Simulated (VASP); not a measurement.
**NaCl in VASP: how settings move the PBE single point**

The PBE single point of NaCl in the rocksalt structure, strained and with displaced atoms is repeated with altered inputs. Which of them can be trusted?

The runs shown are made with VASP 6.6.1. PAW datasets, plane waves. Computed at 0 K without zero-point motion; spin polarisation is off.

## (1) The structure to begin with

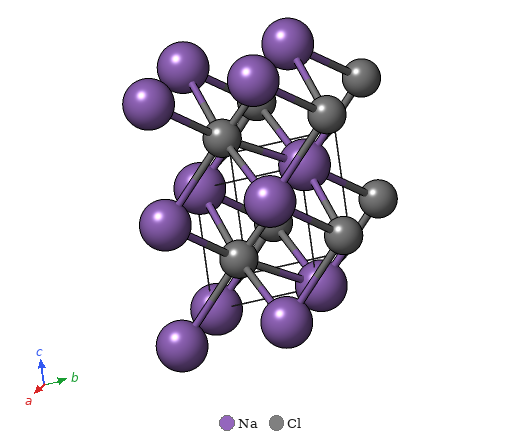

The structure, slightly off an axis: sodium purple, chlorine grey. 2×2×2 cells are drawn.

As a file:

```cif
data_structure
_symmetry_space_group_name_H-M 'P 1'
_symmetry_Int_Tables_number 1
_cell_length_a 3.8676
_cell_length_b 3.8943
_cell_length_c 4.0003
_cell_angle_alpha 58.402
_cell_angle_beta 62.003
_cell_angle_gamma 59.263
_cell_volume 42.40
loop_
_atom_site_label
_atom_site_type_symbol
_atom_site_fract_x
_atom_site_fract_y
_atom_site_fract_z
_atom_site_occupancy
Na1 Na 0.97810 0.03210 0.99810 1
Cl1 Cl 0.49580 0.49320 0.48010 1
```

## (2) The reference run

The input, INCAR:

```
ENCUT = 520.000000
SIGMA = 0.020000
EDIFF = 1.00e-07
GGA = PE
PREC = Accurate
IBRION = -1
ISIF = 2
ISMEAR = -1
NBANDS = 14
NELM = 120
NSW = 0
LASPH = .TRUE.
LCHARG = .TRUE.
LELF = .TRUE.
LWAVE = .FALSE.
LREAL = .FALSE.
```

The input, KPOINTS:

```
KPOINTS created by Atomic Simulation Environment
0
Gamma
6 6 6
0 0 0
```

The input, POSCAR:

```
Na Cl
 1.0000000000000000
     0.0011000000000000    2.6945999999999999    2.7744000000000000
     2.7940999999999998    0.0634000000000000    2.7120000000000002
     2.9081999999999999    2.7463000000000002   -0.0507000000000000
 Na  Cl
   1   1
Cartesian
  2.9934409399999997  5.3787054300000001  2.7500921699999998
  2.7748223200000002  2.6857501900000003  2.6887648500000001
```

Potentials: the recommended PBE PAW datasets, 14 valence electrons.

The run is started by

```sh
mpirun -np 1 vasp_std
```

The closing lines of the self-consistent loop in OSZICAR:

```text
DAV:  13    -0.671599218285E+01   -0.35375E-06   -0.18795E-07  3994   0.305E-03    0.284E-03
DAV:  14    -0.671599206657E+01    0.11627E-06   -0.60084E-08  3694   0.192E-03    0.666E-04
DAV:  15    -0.671599208864E+01   -0.22070E-07   -0.30180E-09  2306   0.472E-04
   1 F= -.67159921E+01 E0= -.67159921E+01  d E =-.374001E-11
```

Run time: 56 s. Hardware: 1 MPI rank of Intel Xeon Platinum 8488C, shared host; peak memory 0.2 GiB.

It gives: energy (σ→0) -6.7160 eV, pressure 2.90 GPa, gap on the mesh 5.21 eV.

## (3) Try 1

The input, INCAR:

```
SIGMA = 0.020000
PREC = Accurate
IBRION = -1
ISIF = 2
ISMEAR = -1
NBANDS = 14
NSW = 0
LASPH = .TRUE.
LCHARG = .FALSE.
LWAVE = .FALSE.
LREAL = .FALSE.
EDIFF = 1e-05
ENCUT = 250
GGA = PE
NELM = 75
```

KPOINTS is that of step 2.

POSCAR is that of step 2.

The run is started by

```sh
mpirun -np 1 vasp_std
```

Standard output, without the iteration lines:

```text
POSCAR found type information on POSCAR NaCl
 POSCAR found :  2 types and       2 ions
 LDA part: xc-table for (Slater+PW92), standard interpolation
 POSCAR, INCAR and KPOINTS ok, starting setup
 FFT: planning ... GRIDC
 FFT: planning ... GRID_SOFT
 FFT: planning ... GRID
 WAVECAR not read
 entering main loop
```

OSZICAR:

```text
N       E                     dE             d eps       ncg     rms          rms(c)
DAV:   1     0.680873704080E+02    0.68087E+02   -0.46057E+03  3190   0.668E+02
DAV:   2    -0.283792657563E+01   -0.70925E+02   -0.67152E+02  3588   0.193E+02
DAV:   3    -0.684852651848E+01   -0.40106E+01   -0.39993E+01  4138   0.479E+01
DAV:   4    -0.689192146985E+01   -0.43395E-01   -0.43388E-01  3652   0.546E+00
DAV:   5    -0.689266964483E+01   -0.74817E-03   -0.74814E-03  4144   0.691E-01    0.303E+00
DAV:   6    -0.671171821345E+01    0.18095E+00   -0.29206E-01  3874   0.333E+00    0.236E+00
DAV:   7    -0.670087809774E+01    0.10840E-01   -0.84888E-02  4202   0.172E+00    0.142E+00
DAV:   8    -0.670586624972E+01   -0.49882E-02   -0.85192E-03  3478   0.774E-01    0.325E-01
DAV:   9    -0.670578148887E+01    0.84761E-04   -0.17206E-04  4060   0.102E-01    0.154E-01
DAV:  10    -0.670590699124E+01   -0.12550E-03   -0.26474E-04  3616   0.123E-01    0.567E-02
DAV:  11    -0.670589953452E+01    0.74567E-05   -0.15560E-05  4048   0.360E-02
   1 F= -.67058995E+01 E0= -.67058995E+01  d E =-.123797E-11
```

From OUTCAR:

```text
k-points           NKPTS =    112   k-points in BZ     NKDIM =    112   number of bands    NBANDS=     14

   NELECT =      14.0000    total number of electrons

   dimension x,y,z NGX =    20 NGY =   20 NGZ =   24
   dimension x,y,z NGXF=    40 NGYF=   40 NGZF=   48

  energy-cutoff  :      250.00
  volume of cell :       42.40
      direct lattice vectors                 reciprocal lattice vectors
     0.001100000  2.694600000  2.774400000    -0.175720555  0.189340144  0.176613805
     2.794100000  0.063400000  2.712000000     0.182907943 -0.190280315  0.184734767
     2.908200000  2.746300000 -0.050700000     0.168190017  0.182743261 -0.177553706

 k-points in reciprocal lattice and weights: KPOINTS created by Atomic Simulation Env
   0.00000000  0.00000000  0.00000000       0.005
   0.16666667  0.00000000 -0.00000000       0.009
   0.33333333  0.00000000 -0.00000000       0.009
   0.50000000  0.00000000  0.00000000       0.005
  -0.00000000  0.16666667 -0.00000000       0.009
   0.16666667  0.16666667 -0.00000000       0.009
   0.33333333  0.16666667 -0.00000000       0.009
   0.50000000  0.16666667 -0.00000000       0.009
[... 104 more k-points ...]

 E-fermi :   0.1644

 k-point     1 :       0.0000    0.0000    0.0000
  band No.  band energies     occupation
      1     -21.1395      2.00000
      2     -21.1301      2.00000
      3     -21.1275      2.00000
      4     -13.2037      2.00000
      5      -0.4940      2.00000
      6      -0.3986      2.00000
      7      -0.2761      2.00000
      8       4.9146      0.00000
      9      10.3786      0.00000
     10      10.9167      0.00000
     11      11.3271      0.00000
     12      12.8504      0.00000
     13      13.4495      0.00000
     14      14.6773      0.00000

 k-point     2 :       0.1667    0.0000   -0.0000
  band No.  band energies     occupation
      1     -21.1452      2.00000
      2     -21.1382      2.00000
      3     -21.1288      2.00000
      4     -13.1081      2.00000
      5      -1.0462      2.00000
      6      -0.5494      2.00000
      7      -0.3833      2.00000
      8       5.7530      0.00000
      9      10.0306      0.00000
     10      10.8798      0.00000
     11      11.4809      0.00000
     12      12.6655      0.00000
     13      13.0100      0.00000
     14      15.9007      0.00000

 k-point     3 :       0.3333    0.0000   -0.0000
  band No.  band energies     occupation
      1     -21.1662      2.00000
      2     -21.1406      2.00000
      3     -21.1309      2.00000
      4     -12.9075      2.00000
      5      -2.0648      2.00000
      6      -0.6711      2.00000
      7      -0.5466      2.00000
      8       6.8209      0.00000
      9       9.9086      0.00000
     10      10.8122      0.00000
     11      11.2865      0.00000
     12      13.6185      0.00000
     13      14.2422      0.00000
     14      15.2744      0.00000

[... the tables of k-points 4 to 112 left out ...]

  Total       -0.5254670      0.0750457     -0.3878861     -0.1342571     -0.0052621      0.0882394
  in kB      -19.8542531      2.8355297    -14.6558941     -5.0727739     -0.1988222      3.3340376
  external PRESSURE =     -10.5582058 kB  Pullay stress =       0.0000000 kB

 POSITION                                       TOTAL-FORCE (eV/Angst)
 -----------------------------------------------------------------------------------
      2.99344      5.37871      2.75009        -0.181568     -0.024241     -0.086210
      2.77482      2.68575      2.68876         0.181568      0.024241      0.086210
 -----------------------------------------------------------------------------------
    total drift:                               -0.000908     -0.000334      0.000448

  FREE ENERGIE OF THE ION-ELECTRON SYSTEM (eV)
  ---------------------------------------------------
  free  energy   TOTEN  =        -6.7058995345 eV

  energy  without entropy=       -6.7058995345  energy(sigma->0) =       -6.70589953
```

Run time: 13 s. Hardware: 1 MPI rank of Intel Xeon Platinum 8488C, shared host; peak memory 0.13 GiB.

Changed: EDIFF = 1e-05, ENCUT = 250, NELM = 75. The run ends normally. Against the reference the energy moves by +5.0 meV/atom; the pressure goes from 2.9 to -1.1 GPa, the gap on the mesh goes from 5.21 to 5.19 eV. These settings are too coarse to quote the result as the crystal's.

## (4) Try 2

The input, INCAR:

```
ENCUT = 520.000000
SIGMA = 0.020000
EDIFF = 1.00e-07
GGA = PE
IBRION = -1
ISIF = 2
ISMEAR = -1
NBANDS = 14
NSW = 0
LASPH = .TRUE.
LCHARG = .FALSE.
LWAVE = .FALSE.
LREAL = .FALSE.
PREC = Medium
NELM = 96
```

KPOINTS is that of step 2.

POSCAR is that of step 2.

The run is started by

```sh
mpirun -np 1 vasp_std
```

Standard output, without the iteration lines:

```text
POSCAR found type information on POSCAR NaCl
 POSCAR found :  2 types and       2 ions
 LDA part: xc-table for (Slater+PW92), standard interpolation
 POSCAR, INCAR and KPOINTS ok, starting setup
 FFT: planning ... GRIDC
 FFT: planning ... GRID_SOFT
 FFT: planning ... GRID
 WAVECAR not read
 entering main loop
```

OSZICAR:

```text
N       E                     dE             d eps       ncg     rms          rms(c)
DAV:   1     0.954644518623E+02    0.95464E+02   -0.65823E+03  3142   0.110E+03
DAV:   2     0.108261458660E+01   -0.94382E+02   -0.86497E+02  3402   0.266E+02
DAV:   3    -0.678358301641E+01   -0.78662E+01   -0.78160E+01  4066   0.707E+01
DAV:   4    -0.690963598601E+01   -0.12605E+00   -0.12600E+00  3664   0.960E+00
DAV:   5    -0.691223533000E+01   -0.25993E-02   -0.25992E-02  4096   0.142E+00    0.220E+00
DAV:   6    -0.672503412892E+01    0.18720E+00   -0.30623E-01  3946   0.333E+00    0.164E+00
DAV:   7    -0.671274730016E+01    0.12287E-01   -0.84199E-02  4280   0.172E+00    0.112E+00
DAV:   8    -0.671812290703E+01   -0.53756E-02   -0.96171E-03  3532   0.858E-01    0.308E-01
DAV:   9    -0.671798851493E+01    0.13439E-03   -0.23680E-04  4066   0.123E-01    0.153E-01
DAV:  10    -0.671809437771E+01   -0.10586E-03   -0.27197E-04  3640   0.140E-01    0.553E-02
DAV:  11    -0.671808652701E+01    0.78507E-05   -0.17728E-05  4174   0.423E-02    0.962E-03
DAV:  12    -0.671808696020E+01   -0.43318E-06   -0.16576E-06  3688   0.126E-02    0.140E-03
DAV:  13    -0.671808731344E+01   -0.35324E-06   -0.18866E-07  3994   0.306E-03    0.284E-03
DAV:  14    -0.671808719604E+01    0.11740E-06   -0.59877E-08  3688   0.191E-03    0.677E-04
DAV:  15    -0.671808721888E+01   -0.22837E-07   -0.30884E-09  2300   0.480E-04
   1 F= -.67180872E+01 E0= -.67180872E+01  d E =-.386979E-11
```

Parts of OUTCAR:

```text
k-points           NKPTS =    112   k-points in BZ     NKDIM =    112   number of bands    NBANDS=     14

   NELECT =      14.0000    total number of electrons

   dimension x,y,z NGX =    24 NGY =   24 NGZ =   24
   dimension x,y,z NGXF=    24 NGYF=   24 NGZF=   28

  energy-cutoff  :      520.00
  volume of cell :       42.40
      direct lattice vectors                 reciprocal lattice vectors
     0.001100000  2.694600000  2.774400000    -0.175720555  0.189340144  0.176613805
     2.794100000  0.063400000  2.712000000     0.182907943 -0.190280315  0.184734767
     2.908200000  2.746300000 -0.050700000     0.168190017  0.182743261 -0.177553706

 k-points in reciprocal lattice and weights: KPOINTS created by Atomic Simulation Env
   0.00000000  0.00000000  0.00000000       0.005
   0.16666667  0.00000000 -0.00000000       0.009
   0.33333333  0.00000000 -0.00000000       0.009
   0.50000000  0.00000000  0.00000000       0.005
  -0.00000000  0.16666667 -0.00000000       0.009
   0.16666667  0.16666667 -0.00000000       0.009
   0.33333333  0.16666667 -0.00000000       0.009
   0.50000000  0.16666667 -0.00000000       0.009
[... 104 more k-points ...]

 E-fermi :   0.1339

 k-point     1 :       0.0000    0.0000    0.0000
  band No.  band energies     occupation
      1     -21.1107      2.00000
      2     -21.1022      2.00000
      3     -21.0989      2.00000
      4     -13.1883      2.00000
      5      -0.5007      2.00000
      6      -0.4058      2.00000
      7      -0.2828      2.00000
      8       4.9281      0.00000
      9      10.3285      0.00000
     10      10.8704      0.00000
     11      11.2779      0.00000
     12      12.7764      0.00000
     13      13.3630      0.00000
     14      14.6976      0.00000

 k-point     2 :       0.1667    0.0000   -0.0000
  band No.  band energies     occupation
      1     -21.1154      2.00000
      2     -21.1088      2.00000
      3     -21.0991      2.00000
      4     -13.0924      2.00000
      5      -1.0493      2.00000
      6      -0.5549      2.00000
      7      -0.3894      2.00000
      8       5.7642      0.00000
      9      10.0029      0.00000
     10      10.8333      0.00000
     11      11.4350      0.00000
     12      12.6029      0.00000
     13      12.9457      0.00000
     14      15.9049      0.00000

 k-point     3 :       0.3333    0.0000   -0.0000
  band No.  band energies     occupation
      1     -21.1339      2.00000
      2     -21.1125      2.00000
      3     -21.0993      2.00000
      4     -12.8912      2.00000
      5      -2.0648      2.00000
      6      -0.6755      2.00000
      7      -0.5524      2.00000
      8       6.8261      0.00000
      9       9.9007      0.00000
     10      10.7661      0.00000
     11      11.2445      0.00000
     12      13.5626      0.00000
     13      14.1789      0.00000
     14      15.2759      0.00000

[... the tables of k-points 4 to 112 left out ...]

  Total        0.5282223      1.1223279      0.6682810     -0.1339853      0.0033991      0.0953229
  in kB       19.9583598     42.4060515     25.2503387     -5.0625029      0.1284300      3.6016808
  external PRESSURE =      29.2049167 kB  Pullay stress =       0.0000000 kB

 POSITION                                       TOTAL-FORCE (eV/Angst)
 -----------------------------------------------------------------------------------
      2.99344      5.37871      2.75009        -0.179539     -0.026464     -0.083162
      2.77482      2.68575      2.68876         0.179539      0.026464      0.083162
 -----------------------------------------------------------------------------------
    total drift:                                0.000393     -0.003681      0.005330

  FREE ENERGIE OF THE ION-ELECTRON SYSTEM (eV)
  ---------------------------------------------------
  free  energy   TOTEN  =        -6.7180872189 eV

  energy  without entropy=       -6.7180872189  energy(sigma->0) =       -6.71808722
```

Wall time 20 s (1 MPI rank of Intel Xeon Platinum 8488C, shared host); peak memory 0.15 GiB.

Changed: PREC = Medium, NELM = 96. The run ends normally. Against the reference the energy moves by -1.0 meV/atom.

## (5) Try 3

The input, INCAR:

```
ENCUT = 520.000000
SIGMA = 0.020000
EDIFF = 1.00e-07
GGA = PE
PREC = Accurate
IBRION = -1
ISIF = 2
ISMEAR = -1
NELM = 120
NSW = 0
LASPH = .TRUE.
LCHARG = .FALSE.
LWAVE = .FALSE.
LREAL = .FALSE.
NBANDS = 47
```

KPOINTS is that of step 2.

POSCAR is that of step 2.

The run is started by

```sh
mpirun -np 1 vasp_std
```

Standard output, without the iteration lines:

```text
POSCAR found type information on POSCAR NaCl
 POSCAR found :  2 types and       2 ions
 LDA part: xc-table for (Slater+PW92), standard interpolation
 POSCAR, INCAR and KPOINTS ok, starting setup
 FFT: planning ... GRIDC
 FFT: planning ... GRID_SOFT
 FFT: planning ... GRID
 WAVECAR not read
 entering main loop
```

OSZICAR:

```text
N       E                     dE             d eps       ncg     rms          rms(c)
DAV:   1     0.124444206760E+03    0.12444E+03   -0.40768E+03 10753   0.333E+02
DAV:   2     0.254120431648E+01   -0.12190E+03   -0.10901E+03 11269   0.124E+02
DAV:   3    -0.681141254882E+01   -0.93526E+01   -0.91855E+01 12644   0.305E+01
DAV:   4    -0.691095664152E+01   -0.99544E-01   -0.99489E-01 12372   0.300E+00
DAV:   5    -0.691131283317E+01   -0.35619E-03   -0.35618E-03 12077   0.187E-01    0.220E+00
DAV:   6    -0.672266382780E+01    0.18865E+00   -0.98521E-02 14659   0.997E-01    0.160E+00
DAV:   7    -0.671079173811E+01    0.11872E-01   -0.33882E-02 14005   0.538E-01    0.113E+00
DAV:   8    -0.671609670465E+01   -0.53050E-02   -0.69455E-03 12133   0.259E-01    0.359E-01
DAV:   9    -0.671590737577E+01    0.18933E-03   -0.22404E-04 11942   0.420E-02    0.125E-01
DAV:  10    -0.671598765855E+01   -0.80283E-04   -0.38864E-05 12303   0.241E-02    0.209E-02
DAV:  11    -0.671599145958E+01   -0.38010E-05   -0.24671E-06 12758   0.498E-03    0.255E-03
DAV:  12    -0.671599193900E+01   -0.47941E-06   -0.17113E-07 12286   0.219E-03    0.134E-03
DAV:  13    -0.671599214515E+01   -0.20615E-06   -0.63912E-08 12324   0.839E-04    0.148E-03
DAV:  14    -0.671599208993E+01    0.55223E-07   -0.24311E-09  8085   0.148E-04
   1 F= -.67159921E+01 E0= -.67159921E+01  d E =-.107907E-10
```

OUTCAR, selected sections:

```text
k-points           NKPTS =    112   k-points in BZ     NKDIM =    112   number of bands    NBANDS=     47

   NELECT =      14.0000    total number of electrons

   dimension x,y,z NGX =    30 NGY =   30 NGZ =   30
   dimension x,y,z NGXF=    60 NGYF=   60 NGZF=   60

  energy-cutoff  :      520.00
  volume of cell :       42.40
      direct lattice vectors                 reciprocal lattice vectors
     0.001100000  2.694600000  2.774400000    -0.175720555  0.189340144  0.176613805
     2.794100000  0.063400000  2.712000000     0.182907943 -0.190280315  0.184734767
     2.908200000  2.746300000 -0.050700000     0.168190017  0.182743261 -0.177553706

 k-points in reciprocal lattice and weights: KPOINTS created by Atomic Simulation Env
   0.00000000  0.00000000  0.00000000       0.005
   0.16666667  0.00000000 -0.00000000       0.009
   0.33333333  0.00000000 -0.00000000       0.009
   0.50000000  0.00000000  0.00000000       0.005
  -0.00000000  0.16666667 -0.00000000       0.009
   0.16666667  0.16666667 -0.00000000       0.009
   0.33333333  0.16666667 -0.00000000       0.009
   0.50000000  0.16666667 -0.00000000       0.009
[... 104 more k-points ...]

 E-fermi :   0.1121

 k-point     1 :       0.0000    0.0000    0.0000
  band No.  band energies     occupation
      1     -21.1103      2.00000
      2     -21.1017      2.00000
      3     -21.0990      2.00000
      4     -13.1886      2.00000
      5      -0.5010      2.00000
      6      -0.4061      2.00000
      7      -0.2831      2.00000
      8       4.9278      0.00000
      9      10.3280      0.00000
     10      10.8700      0.00000
     11      11.2776      0.00000
     12      12.7760      0.00000
     13      13.3621      0.00000
     14      14.6957      0.00000
     15      16.5897      0.00000
     16      17.3170      0.00000
     17      18.0080      0.00000
     18      24.2240      0.00000
     19      26.1494      0.00000
     20      26.7028      0.00000
     21      26.8344      0.00000
     22      27.4800      0.00000
     23      28.0998      0.00000
     24      29.0225      0.00000
     25      30.9792      0.00000
     26      31.2635      0.00000
     27      33.6601      0.00000
     28      34.9966      0.00000
     29      35.6655      0.00000
     30      37.3743      0.00000
     31      37.5420      0.00000
     32      37.6044      0.00000
     33      38.3361      0.00000
     34      40.9953      0.00000
     35      41.5177      0.00000
     36      42.4379      0.00000
     37      44.1098      0.00000
     38      45.5928      0.00000
     39      46.1548      0.00000
     40      46.6430      0.00000
     41      47.3055      0.00000
     42      47.7353      0.00000
     43      48.6228      0.00000
     44      49.1649      0.00000
     45      49.2017      0.00000
     46      49.9787      0.00000
     47      50.0395      0.00000

[... the tables of k-points 2 to 112 left out ...]

  Total        0.5259870      1.1163632      0.6580724     -0.1323221     -0.0026808      0.0932424
  in kB       19.8739010     42.1806828     24.8646184     -4.9996610     -0.1012899      3.5230730
  external PRESSURE =      28.9730674 kB  Pullay stress =       0.0000000 kB

 POSITION                                       TOTAL-FORCE (eV/Angst)
 -----------------------------------------------------------------------------------
      2.99344      5.37871      2.75009        -0.180379     -0.023548     -0.086021
      2.77482      2.68575      2.68876         0.180379      0.023548      0.086021
 -----------------------------------------------------------------------------------
    total drift:                               -0.000369      0.000074      0.000271

  FREE ENERGIE OF THE ION-ELECTRON SYSTEM (eV)
  ---------------------------------------------------
  free  energy   TOTEN  =        -6.7159920899 eV

  energy  without entropy=       -6.7159920899  energy(sigma->0) =       -6.71599209
```

Run time: 2.7 min. Hardware: 1 MPI rank of Intel Xeon Platinum 8488C, shared host; peak memory 0.26 GiB.

Changed: NBANDS = 47. VASP runs to the end. Against the reference the energy moves by less than 0.1 meV/atom.

[end of part 1 of 2]
